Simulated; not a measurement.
# Hf/SiC/Zr, plane by plane

A film of SiC between Hf and Zr, with empty space beyond the electrodes. The picture shows the structure after relaxing the atoms with PBE.

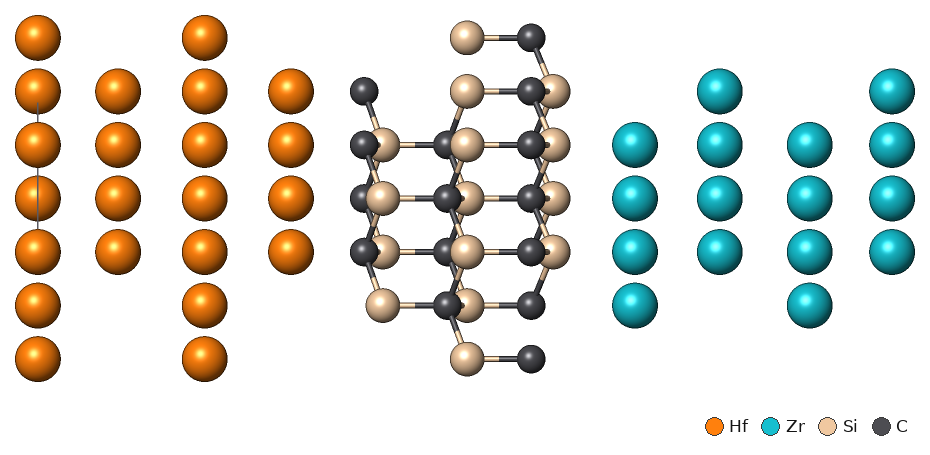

SiC has the zinc-blende structure here. Left to right the picture shows four planes of Hf, six planes that each hold Si or C, and four planes of Zr. From its first to its last plane the SiC film measures 5.65 Å. Next to it the electrodes' nearest planes stand 2.19 Å away on the left and 2.45 Å on the right. To share one net in the plane, the materials are stretched (+) or compressed (−) along the interface: SiC by +3.3 % and Zr by −0.9 %.

| plane | atoms | distance to the next (Å) |
| --- | --- | --- |
| 1 | 1 Hf | 2.40 |
| 2 | 1 Hf | 2.59 |
| 3 | 1 Hf | 2.58 |
| 4 | 1 Hf | 2.19 |
| 5 | 1 C | 0.56 |
| 6 | 1 Si | 1.93 |
| 7 | 1 C | 0.59 |
| 8 | 1 Si | 1.91 |
| 9 | 1 C | 0.66 |
| 10 | 1 Si | 2.45 |
| 11 | 1 Zr | 2.53 |
| 12 | 1 Zr | 2.69 |
| 13 | 1 Zr | 2.46 |
| 14 | 1 Zr |  |

The run (relaxation of atoms, PBE, Hf4Zr4Si3C3, 14 atoms, k-mesh 8×8×1, cutoff 420 eV) took 54 s on 4 threads of Arm Neoverse V1, shared host.
